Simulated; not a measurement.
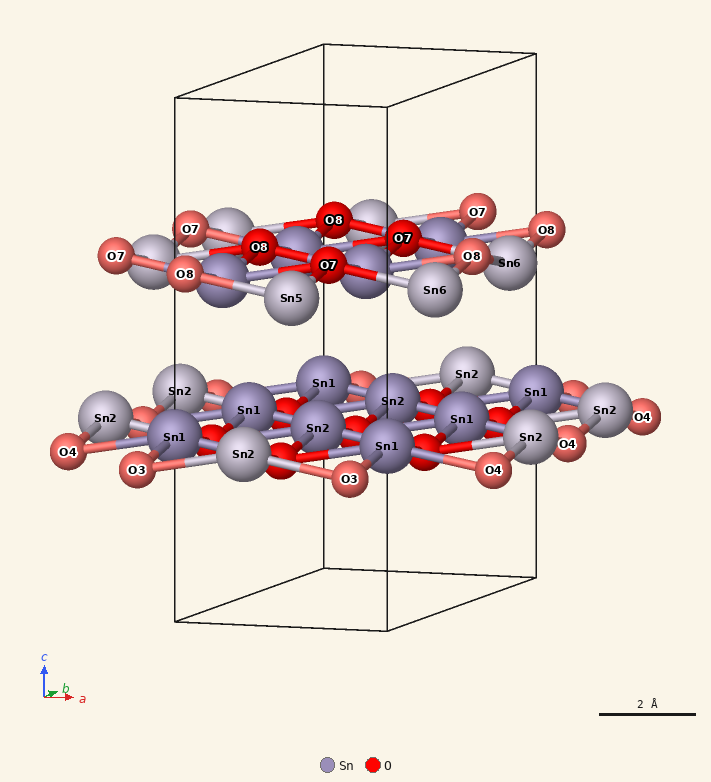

Figure 1. The starting structure (ball-and-stick view of the 1 × 2 repeat of the cell, with the vacuum cut short, seen slightly off an axis; neighbours outside the cell are drawn fainter; atoms are numbered from 1 in the order of the input). An atom can appear more than once, as a periodic image. Near neighbours in the periodic cell (some may lie outside the picture): Sn has 4 O at 2.40 Å; O has 4 Sn at 2.40 Å.

**Geometry relaxation, with input and output: SnO (part 1 of 3)**

SnO (slab, 8 atoms in the cell), computed with DFT PBE+D3(BJ), scalar-relativistic, plane waves, PAW, PAW set soft_1, no spin polarisation.

The input holds or restrains some coordinates. Forces given for the steps count only the free coordinates. Figures and captions count atoms from 1; the log counts them from 0 in places.

Input file:
```yaml
crystal:
  lattice:
    - [4.7229721006, 0.0, 0.0]
    - [0.0, 4.7229721006, 0.0]
    - [0.0, 0.0, 18.9549999963]
  atoms:
    - { symbol: Sn, position: [0.0, 0.0, 0.2593427943] }
    - { symbol: Sn, position: [0.5, 0.5, 0.2597115471] }
    - { symbol: O, position: [0.0, 0.5, 0.2374208837] }
    - { symbol: O, position: [0.5, 0.0, 0.2374133574] }
    - { symbol: Sn, position: [-0.3333333333, 0.6666666667, 0.4306667244] }
    - { symbol: Sn, position: [0.1666666667, 1.1666666667, 0.4302963131] }
    - { symbol: O, position: [-0.3333333333, 1.1666666667, 0.4525850674] }
    - { symbol: O, position: [0.1666666667, 0.6666666667, 0.4525839891] }
basis:
  ecutwfc: 420
kpoints:
  mp_grid: { grid: [7, 7, 1] }
hamiltonian:
  xc: pbe
  pseudopotentials: { kind: paw, paw: { folder: soft_1 } }
  dispersion: d3bj
scf:
  occupations: { method: gaussian, width: 0.05 }
output:
  forces: true
  eigenvalues: true
  write_density: true
  write_potential: true
  elf: true
  volumetric_format: npy
relax:
  adjacent_minimum: "off"
  f_tol: 0.003
  max_steps: 20
  constraints: [{ site: 3 }, { sites: [0, 1, 2, 4, 5, 6, 7], fix: xy }]
efield:
  axis: 3
  dipole_correction: true
  ramp_width: 0.04
```

Hardware: 1 thread of Arm Neoverse V1, 24 GiB of memory available, shared host.

Launched with:
```bash
dft run input.yaml --threads 1 --pin off --max-ram 3072MiB --backend cpu --events-out ev --progress --plain --runs-dir out
```

Output:
```
Warning: the atoms were moved onto the symmetric positions of the space group found under crystal.symmetry.tolerance 1.0e-5 (fractional; no operation is sought that the atoms, as they stand in a round, miss by more than twice it, and no atom is moved by as much as it), and the run uses the moved positions. Before a round's move an operation carried an atom to 1.43e-4 Å from where it should land, the largest such distance. Atom 2 (counting from 0) moved farthest, by 7.13e-5 Å; the longest move in fractions of the cell, of whichever atom, is 0.37 of the tolerance, in 1 round. To run the atoms as typed, lower crystal.symmetry.tolerance until the operations that they miss are no longer found, or set crystal.symmetry.detect: false (a key that needs symmetry detection or time reversal refuses this as the deck is read). The positions used, in the order of the run's atom list: position: [0.0, 0.0, 0.2593427943]; position: [0.5, 0.5, 0.2597115471]; position: [0.0, 0.5, 0.23741712055]; position: [0.5, 0.0, 0.23741712055]; position: [-0.3333333333, 0.6666666667, 0.4306667244]; position: [0.1666666667, 1.1666666667, 0.4302963131]; position: [-0.3333333333, 1.1666666667, 0.45258452824999995]; position: [0.1666666667, 0.6666666667, 0.45258452824999995];
Warning: crystal.symmetry: narrowed to the stabiliser of the relax constraints — unitary ops 2 → 1; lowered at sites 2, 3 (the operations that carried what is held of a site onto what its image site leaves free; the constrained walk keeps no symmetry that its constraints do not admit)
Engine: dft, aarch64-unknown-linux-gnu
Pseudopotentials: kind: paw
Pseudopotential: Sn, paw, valence charge 14, recommended cutoff 420 eV (normal), [file]
Pseudopotential: O, paw, valence charge 6, recommended cutoff 420 eV (normal), [file]
Functional definition: PBE
  parameter kappa = 0.804
  parameter beta = 0.06672455060314922
  exchange = pbe_x(kappa = kappa, mu = beta*pi^2/3)
  correlation = pbe_c(beta = beta)
Crystal: 8 atoms, lattice volume = 422.819 Å³
Basis set: ecut = 420 eV, 8295 PW (Γ), exchange–correlation on 64×64×256 points (8 copies of the dense FFT grid, shifted against one another)
Bands: 48, of which v1, the nominal top of the filled ones, is band 40 counted from 1 (39 counted from 0)
Symmetry: 1 space group operations
k-points: 25 of 49 (time reversal used)
Non-local potential: Sn, projectors of the file, l = 0: 2, l = 1: 2, l = 2: 2, l = 3: 1
Non-local potential: O, projectors of the file, l = 0: 2, l = 1: 2, l = 2: 1
PAW form: soft (Blöchl's): semilocal exchange-correlation on the pseudo side does not see the compensation charge
PAW one-centre angular grid: Sn, 590 points (default); XC on 64 Gauss nodes
PAW one-centre angular grid: O, 110 points (default); XC on 64 Gauss nodes
Initial density: superposition of atomic densities (neutral atoms: chi_scale 0, normalization atom)
Initial wavefunctions: pseudopotential atomic-orbital guess
Functional: x = pbe(κ = 0.804, μ = 0.2195149727645171), c = pbe(β = 0.06672455060314922)
SCF iter   1: F=—  HF=-26372.931199 eV  |F-HF|=—  |Δ(HF+E_count)|=         —  Δρ=8.43e-2  dr2=3.84e1  ethr=3.10e-3  p=0.000 e·Å  D=7.97e-7 V/Å  ΔV_dip=-0.00 eV  dr2_dipole=3.25e-9  V_vac-E_F(+/−)=5.96/5.96 eV  ⟨swp⟩=7.2  Hψ=4616  notcnv=0  defer=3
efield: sawtooth ramp at fractional position 0.8250 (placed from the atoms, in the widest stretch of the axis that holds none; the zero of the levels goes with the place), width 0.0400; the density the first Hamiltonian is built on has a dipole p = 0.000 e·Å; the dipole correction subtracts the counter field D = 7.97e-7 V/Å, which shifts the + side's vacuum level by -0.00 eV against the − side's; the planar-averaged density in the ramp window peaks in size at 1.2e-6 e/Å³
preconditioner: auto → Resta (q_TF=auto, 2.067 Å⁻¹)  ε∞=1.9  [insulator: Δε(μ)=0.640 eV  Ē_g=17.106 eV  σ=0.050 eV  W_gap=1.00  n_scr=68 (ndim 8)  ℏωp=16.2 eV  f_vac=0.595  D(μ)=0.00/eV (n_scr^D=0)  ε∞_Penn≈1.9  vacuum switching on, ρ_ref=2.1e-2 e/Å³]
SCF iter   2: F=—  HF=-26368.182066 eV  |F-HF|=—  |Δ(HF+E_count)|=    4.75e0  Δρ=8.53e-2  dr2=2.59e1  ethr=3.10e-3  p=0.000 e·Å  D=1.48e-5 V/Å  ΔV_dip=-0.00 eV  dr2_dipole=8.26e-9  V_vac-E_F(+/−)=4.08/4.08 eV  ⟨swp⟩=4.6  Hψ=3107  notcnv=0  defer=79
preconditioner: auto → LDOS  [metal: Δε(μ)=0.004 eV  Ē_g=16.865 eV  σ=0.050 eV  W_gap=0.05  n_scr=68 (ndim 8)  ℏωp=16.2 eV  f_vac=0.606  D(μ)=5.00/eV (n_scr^D=20)  β→1.0]
SCF iter   3: F=—  HF=-26363.958846 eV  |F-HF|=—  |Δ(HF+E_count)|=    4.22e0  Δρ=1.22e-2  dr2=1.23e0  ethr=3.10e-3  p=0.000 e·Å  D=4.79e-5 V/Å  ΔV_dip=-0.00 eV  dr2_dipole=4.62e-7  V_vac-E_F(+/−)=4.43/4.43 eV  ⟨swp⟩=3.9  Hψ=2408  notcnv=0  defer=60
SCF iter   4: F=—  HF=-26363.771105 eV  |F-HF|=—  |Δ(HF+E_count)|=   1.88e-1  Δρ=4.49e-3  dr2=2.44e-1  ethr=1.53e-3  p=-0.000 e·Å  D=-8.18e-6 V/Å  ΔV_dip=0.00 eV  dr2_dipole=1.40e-5  V_vac-E_F(+/−)=4.00/4.00 eV  ⟨swp⟩=3.0  Hψ=1840  notcnv=0  defer=63
SCF iter   5: F=—  HF=-26363.740513 eV  |F-HF|=—  |Δ(HF+E_count)|=   3.06e-2  Δρ=3.20e-3  dr2=7.68e-2  ethr=3.05e-4  p=-0.000 e·Å  D=-2.47e-5 V/Å  ΔV_dip=0.00 eV  dr2_dipole=7.23e-8  V_vac-E_F(+/−)=3.90/3.90 eV  ⟨swp⟩=3.6  Hψ=2185  notcnv=0  defer=63
SCF iter   6: F=—  HF=-26363.729637 eV  |F-HF|=—  |Δ(HF+E_count)|=   1.09e-2  Δρ=1.33e-3  dr2=1.26e-2  ethr=9.60e-5  p=0.000 e·Å  D=3.53e-5 V/Å  ΔV_dip=-0.00 eV  dr2_dipole=1.02e-6  V_vac-E_F(+/−)=3.98/3.98 eV  ⟨swp⟩=2.5  Hψ=1654  notcnv=0  defer=63
SCF iter   7: F=—  HF=-26363.727634 eV  |F-HF|=—  |Δ(HF+E_count)|=   2.00e-3  Δρ=5.11e-4  dr2=1.88e-3  ethr=1.57e-5  p=0.000 e·Å  D=1.86e-5 V/Å  ΔV_dip=-0.00 eV  dr2_dipole=1.44e-8  V_vac-E_F(+/−)=3.95/3.95 eV  ⟨swp⟩=1.8  Hψ=1391  notcnv=0  defer=63
SCF iter   8: F=—  HF=-26363.727274 eV  |F-HF|=—  |Δ(HF+E_count)|=   3.60e-4  Δρ=1.06e-4  dr2=7.73e-5  ethr=2.34e-6  p=0.000 e·Å  D=3.18e-5 V/Å  ΔV_dip=-0.00 eV  dr2_dipole=1.86e-7  V_vac-E_F(+/−)=3.93/3.93 eV  ⟨swp⟩=2.0  Hψ=1464  notcnv=0  defer=63
SCF iter   9: F=—  HF=-26363.727243 eV  |F-HF|=—  |Δ(HF+E_count)|=   3.18e-5  Δρ=8.16e-6  dr2=2.93e-7  ethr=9.67e-8  p=0.000 e·Å  D=1.55e-5 V/Å  ΔV_dip=-0.00 eV  dr2_dipole=1.72e-8  V_vac-E_F(+/−)=3.93/3.93 eV  ⟨swp⟩=2.3  Hψ=1617  notcnv=0  defer=63
iter 10 did not close the SCF: its close was put off until two iterations running show no level that it waits for move by more than its bar (scf_convergence_deferred on its scf_iter line)
SCF iter  10: F=-26363.727243 eV  HF=-26363.727243 eV  |F-HF|=1.47e-8  |Δ(HF+E_count)|=   2.27e-7  Δρ=2.45e-6  dr2=2.96e-8  ethr=2.81e-10  p=0.000 e·Å  D=2.25e-5 V/Å  ΔV_dip=-0.00 eV  dr2_dipole=4.02e-9  V_vac-E_F(+/−)=3.93/3.93 eV  ⟨swp⟩=21.3  Hψ=11685  notcnv=0
iter 11 did not close the SCF: its close was put off until two iterations running show no level that it waits for move by more than its bar (scf_convergence_deferred on its scf_iter line)
SCF iter  11: F=-26363.727243 eV  HF=-26363.727243 eV  |F-HF|=1.56e-10  |Δ(HF+E_count)|=   3.21e-8  Δρ=7.32e-7  dr2=4.06e-9  ethr=3.70e-11  p=0.000 e·Å  D=1.87e-5 V/Å  ΔV_dip=-0.00 eV  dr2_dipole=7.73e-11  V_vac-E_F(+/−)=3.93/3.93 eV  ⟨swp⟩=8.9  Hψ=8827  notcnv=0
SCF iter  12: F=-26363.727243 eV  HF=-26363.727243 eV  |F-HF|=2.26e-10  |Δ(HF+E_count)|=   2.28e-9  Δρ=1.61e-7  dr2=1.58e-10  ethr=5.08e-12  p=0.000 e·Å  D=1.94e-5 V/Å  ΔV_dip=-0.00 eV  dr2_dipole=2.78e-12  V_vac-E_F(+/−)=3.93/3.93 eV  ⟨swp⟩=7.2  Hψ=7560  notcnv=0
SCF 1 converged in 12 iterations: F = -26363.727243 eV  dr2 = 1.58e-10
  greatest PAW one-centre occupation: 0.994 electrons in one spin orbital (limit 2), on the Sn atom at site 4 (counted from 0), in its partial waves of l = 2
relax step   1: F+E_penalty+E_count = -26363.72724276 eV  Δ(F+E_penalty+E_count) = +0.000e0 eV  max|allowed force component| = 1.331e-1 eV/Å  Δτ_max = 0.0000 Å  (12 SCF iters, dr2 threshold 2.25e-7 eV, accepted)
Initial density: handed on by an earlier stage of this run
Initial wavefunctions: those handed on with the density
iter 1 solved again at ethr=1.94e-4 eV; its pass at ethr=3.10e-3 eV (dr2=1.55e-1 eV) is discarded
SCF iter   1: F=—  HF=-26363.708027 eV  |F-HF|=—  |Δ(HF+E_count)|=         —  Δρ=6.21e-3  dr2=1.61e-1  ethr=1.94e-4  p=0.000 e·Å  D=1.79e-5 V/Å  ΔV_dip=-0.00 eV  dr2_dipole=2.62e-3  V_vac-E_F(+/−)=3.96/3.96 eV  ⟨swp⟩=1.7  Hψ=4910  notcnv=0  defer=67
efield: sawtooth ramp at fractional position 0.8250 (handed on by an earlier solve), width 0.0400; the density the first Hamiltonian is built on has a dipole p = 0.000 e·Å; the dipole correction subtracts the counter field D = 1.79e-5 V/Å, which shifts the + side's vacuum level by -0.00 eV against the − side's; the planar-averaged density in the ramp window peaks in size at 1.1e-6 e/Å³
preconditioner: auto → LDOS  [insulator: Δε(μ)=0.100 eV  Ē_g=16.826 eV  σ=0.050 eV  W_gap=0.64  n_scr=68 (ndim 8)  ℏωp=16.2 eV  f_vac=0.630  D(μ)=3.16/eV (n_scr^D=6)  ε∞_Penn≈1.9  β→1.0]
SCF iter   2: F=—  HF=-26363.707398 eV  |F-HF|=—  |Δ(HF+E_count)|=   6.29e-4  Δρ=3.52e-3  dr2=1.04e-1  ethr=1.94e-4  p=0.016 e·Å  D=6.65e-3 V/Å  ΔV_dip=-0.13 eV  dr2_dipole=1.33e-3  V_vac-E_F(+/−)=3.98/4.11 eV  ⟨swp⟩=3.0  Hψ=2442  notcnv=0  defer=68
SCF iter   3: F=—  HF=-26363.686893 eV  |F-HF|=—  |Δ(HF+E_count)|=   2.05e-2  Δρ=1.04e-3  dr2=5.88e-3  ethr=1.30e-4  p=0.010 e·Å  D=4.17e-3 V/Å  ΔV_dip=-0.08 eV  dr2_dipole=8.51e-8  V_vac-E_F(+/−)=4.07/4.15 eV  ⟨swp⟩=3.0  Hψ=2370  notcnv=0  defer=68
SCF iter   4: F=—  HF=-26363.686766 eV  |F-HF|=—  |Δ(HF+E_count)|=   1.28e-4  Δρ=2.78e-4  dr2=5.05e-4  ethr=7.35e-6  p=0.008 e·Å  D=3.25e-3 V/Å  ΔV_dip=-0.06 eV  dr2_dipole=3.61e-5  V_vac-E_F(+/−)=4.10/4.16 eV  ⟨swp⟩=2.0  Hψ=2220  notcnv=0  defer=68
SCF iter   5: F=—  HF=-26363.686793 eV  |F-HF|=—  |Δ(HF+E_count)|=   2.78e-5  Δρ=9.70e-5  dr2=5.45e-5  ethr=6.31e-7  p=0.007 e·Å  D=3.07e-3 V/Å  ΔV_dip=-0.06 eV  dr2_dipole=5.59e-6  V_vac-E_F(+/−)=4.11/4.17 eV  ⟨swp⟩=2.2  Hψ=1706  notcnv=0  defer=68
SCF iter   6: F=—  HF=-26363.686829 eV  |F-HF|=—  |Δ(HF+E_count)|=   3.55e-5  Δρ=4.03e-5  dr2=1.12e-5  ethr=6.81e-8  p=0.006 e·Å  D=2.74e-3 V/Å  ΔV_dip=-0.05 eV  dr2_dipole=2.10e-6  V_vac-E_F(+/−)=4.12/4.17 eV  ⟨swp⟩=2.6  Hψ=2065  notcnv=0  defer=68
SCF iter   7: F=-26363.686833 eV  HF=-26363.686833 eV  |F-HF|=7.85e-7  |Δ(HF+E_count)|=   3.62e-6  Δρ=8.51e-6  dr2=2.80e-7  ethr=1.38e-9  p=0.006 e·Å  D=2.62e-3 V/Å  ΔV_dip=-0.05 eV  dr2_dipole=2.00e-8  V_vac-E_F(+/−)=4.12/4.17 eV  ⟨swp⟩=19.3  Hψ=11732  notcnv=0
SCF 2 converged in 7 iterations: F = -26363.686833 eV  dr2 = 2.80e-7
relax step   2: F+E_penalty+E_count = -26363.68683332 eV  Δ(F+E_penalty+E_count) = +4.041e-2 eV  max|allowed force component| = 4.288e-1 eV/Å  Δτ_max = 0.1942 Å  (7 SCF iters, dr2 threshold 1.11e-6 eV, rejected (line search))
```

The PBE+D3(BJ) relaxation behind this (8 atoms in its input) took 6.5 min on one thread of Arm Neoverse V1. The machine was shared, so the time is rough. The program was a development build.
